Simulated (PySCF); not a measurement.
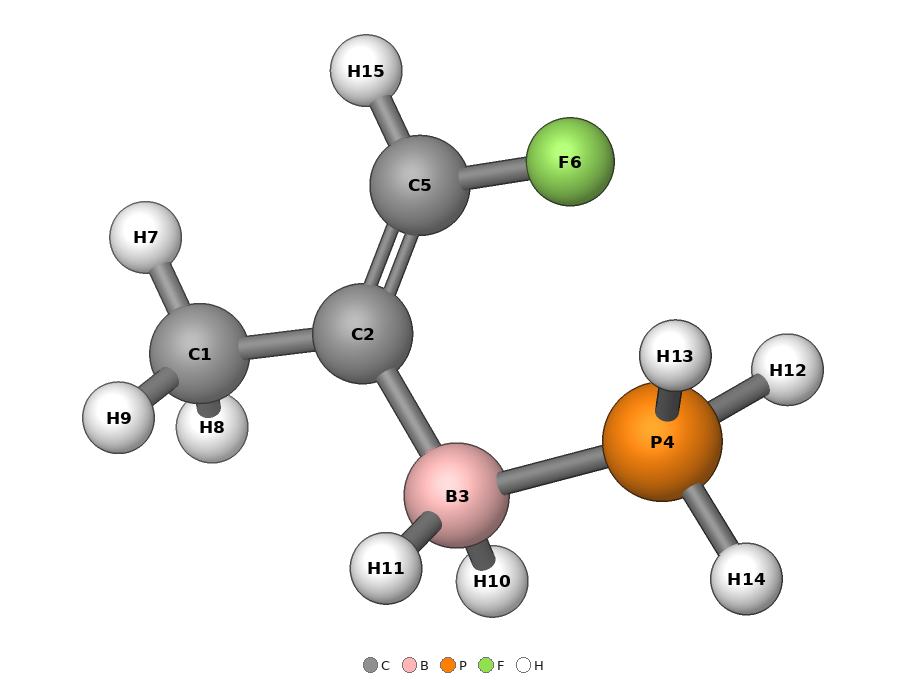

The computed structure is the end point of a GFN2-xTB optimisation. No frequency run is at hand to confirm it as a minimum. Method: B3LYP/pcJ-1 indirect spin-spin coupling, non-relativistic, gas phase (PySCF 2.14.0). Isotopes: 11B, 13C, 19F, 1H, 31P.

Give the spin–spin coupling constants of these pairs, with the number of bonds between them: B3/H10, P4/H14, P4/H13, P4/H12, C5/F6, C1/B3, C2/F6, B3/C5, P4/H10, B3/H9.

| pair | bonds apart | J (Hz) |
| --- | --- | --- |
| B3, H10 | 1 | 111.0 |
| P4, H14 | 1 | 306.1 |
| P4, H13 | 1 | 395.9 |
| P4, H12 | 1 | 396.2 |
| C5, F6 | 1 | −273.1 |
| C1, B3 | 2 | 4.7 |
| C2, F6 | 2 | 12.8 |
| B3, C5 | 2 | −1.8 |
| P4, H10 | 2 | 5.4 |
| B3, H9 | 3 | 2.5 |

Density functionals are unreliable for couplings to fluorine, so those rows may be far off.

The geometry is semi-empirical. Around B, P such bond lengths and angles can be off by a tenth of an ångström or more and by several degrees, and values that hang on the shape move with them.

Time and hardware: the B3LYP/pcJ-1 indirect spin-spin coupling run behind this (15 atoms in its input) needed 2 min of wall time on one thread of Arm Neoverse N1, with a peak memory of 1 GiB. The host was shared, so the time is rough.
